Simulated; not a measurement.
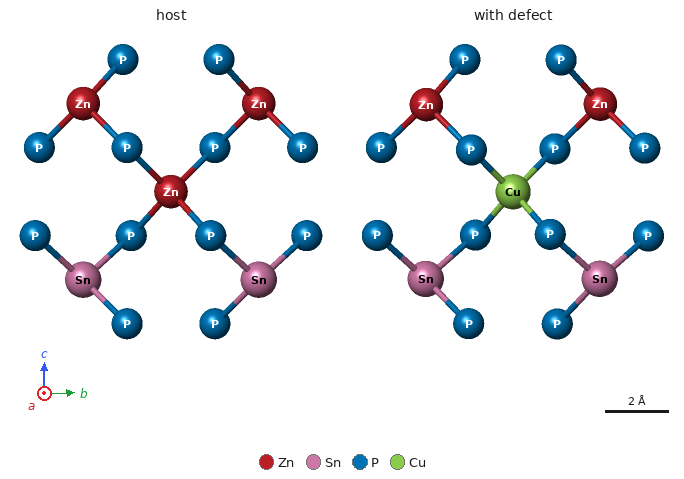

Left: perfect ZnSnP2. Right: the same region with one point defect, after relaxing the atoms in a supercell of 64 sites. A ball-and-stick model of the atoms within 5.4 Å of one point, in a slice 4.2 Å thick across the line of sight, seen along the a axis.

Computed with an electronic-structure code, DFT, PBEsol, PAW, plane waves. Set-up: plane-wave cutoff 420 eV; k-point mesh 1 × 1 × 1; mesh shifted by (0.25, 0.25, 0.25); collinear spin. Fermi-Dirac smearing of 0.01 eV. The axes drawn are those of the host's conventional cell.

> What kind of defect was made?

A zinc atom is replaced by copper.

The charge state of the cell is 0.

> How does the lattice respond?

In the host the Zn atom has 4 P at 2.36 Å; the Cu atom ends with 4 P at 2.25 to 2.28 Å. Of the host's atoms, a phosphorus atom moves furthest from its site, by 0.13 Å. The cell's net moment is 0.94 μB.

The run behind this (64 atoms in its input, 3 SCF iterations) needed 6.8 s on one NVIDIA GB200 GPU, with 8 threads of Arm Neoverse V2. The machine was shared, so the time is rough. The program was a development build.
